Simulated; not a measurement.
CH4SSi···CH4

The calculation's input:

```
crystal:
  periodic: [false, false, false]
  atoms:
    - {symbol: Si, position_ang: [-1.558672, 0.414194, -0.059843]}
    - {symbol: C, position_ang: [1.906603, 0.635242, -0.489004]}
    - {symbol: S, position_ang: [-2.244005, 0.715151, -1.852299]}
    - {symbol: H, position_ang: [1.175557, 0.722534, -1.294082]}
    - {symbol: H, position_ang: [-1.308631, 1.514879, 0.909695]}
    - {symbol: C, position_ang: [-1.168489, -1.215116, 0.730420]}
    - {symbol: H, position_ang: [2.823937, 1.141095, -0.788613]}
    - {symbol: H, position_ang: [1.525593, 1.106878, 0.418143]}
    - {symbol: H, position_ang: [2.119144, -0.416380, -0.297741]}
    - {symbol: H, position_ang: [-0.148447, -1.205216, 1.124867]}
    - {symbol: H, position_ang: [-1.280103, -2.034399, 0.020613]}
    - {symbol: H, position_ang: [-1.842386, -1.378861, 1.577744]}
basis:
  gaussian: {orbitals: def2-TZVPP}
hamiltonian: {xc: pbe0, dispersion: d4}
output: {orbitals: {seedname: orbitals}}
```

Run with:

```sh
dft run in.yaml --threads 4 --pin off --events-out ev --progress --plain --max-ram 9574MiB
```

The product side of a reaction path; geometry: PBE0-D4/def2-TZVP; a saddle point, not a minimum.

Theory: RKS PBE0-D4/def2-TZVPP.

Question: Predict the electron density and electron localisation function between the atoms.

Answer: C–Si (1.85 Å): ρ is about 1 e/Å³ halfway; the ELF peaks at about 0.95 between the atoms, as expected for a covalent bond.
Si–S (1.94 Å): the density is about 1.1 e/Å³ at the midpoint; the ELF peaks at about 0.85 between the atoms: localised, covalent bonding.
C–H (1.09 Å): the density is about 2 e/Å³ at the midpoint; the ELF climbs to about 1 towards the hydrogen, as it does in any bond to H (a covalent bond by its length).
Si–H (1.49 Å): the density is about 0.82 e/Å³ at the midpoint; the ELF climbs to about 1 towards the hydrogen.

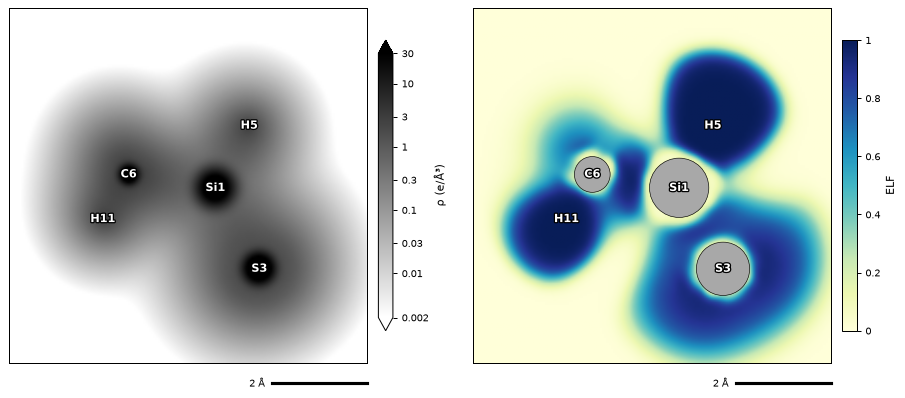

Computed electron density and electron localisation function on the plane of atoms H5, Si1 and C6, in this order. Grey discs cover the atomic cores in the ELF map. 

Run time: a run of the PBE0-D4/def2-TZVPP calculation behind this (12 atoms in its input) needed 2 s of wall time on 4 threads of Intel Xeon Platinum 8488C. The host was shared with other jobs. The program was a development build.
